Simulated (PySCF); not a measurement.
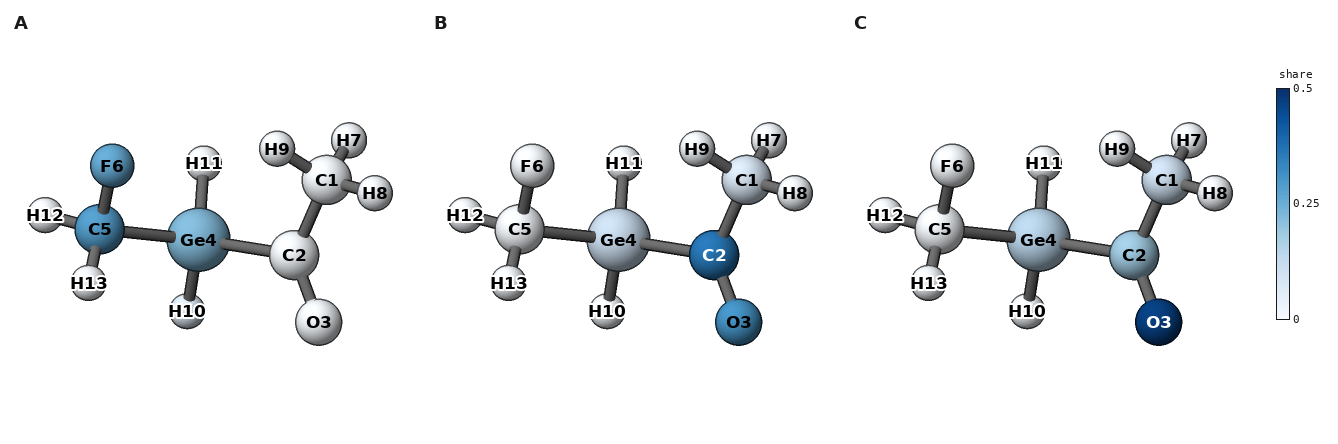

Each panel colours the atoms by their Löwdin share in one orbital (up to four of the largest shares; other atoms are shown as zero). Computed geometry: GFN2-xTB optimisation. No frequency run is at hand to confirm it as a minimum. Level of theory: ωB97X-D/def2-SVPD (PySCF 2.14.0).

The panels show the HOMO−1, HOMO, LUMO, in some order. Which is which?

A: HOMO−1, −10.56 eV; C5 0.28, F6 0.26, Ge4 0.22, H10 0.06
B: LUMO, 0.65 eV; C2 0.36, O3 0.30, Ge4 0.11, C1 0.07
C: HOMO, −8.81 eV; O3 0.47, C2 0.18, Ge4 0.14, C1 0.10

The geometry is semi-empirical. Around Ge such bond lengths and angles can be off by a tenth of an ångström or more and by several degrees, and values that hang on the shape move with them.

Timing: the TDDFT wB97X-D/def2-SVPD run behind this (13 atoms in its input) needed 72 s on one thread of Arm Neoverse N1, with a peak memory of 0.86 GiB. The host was shared, so the time is rough.
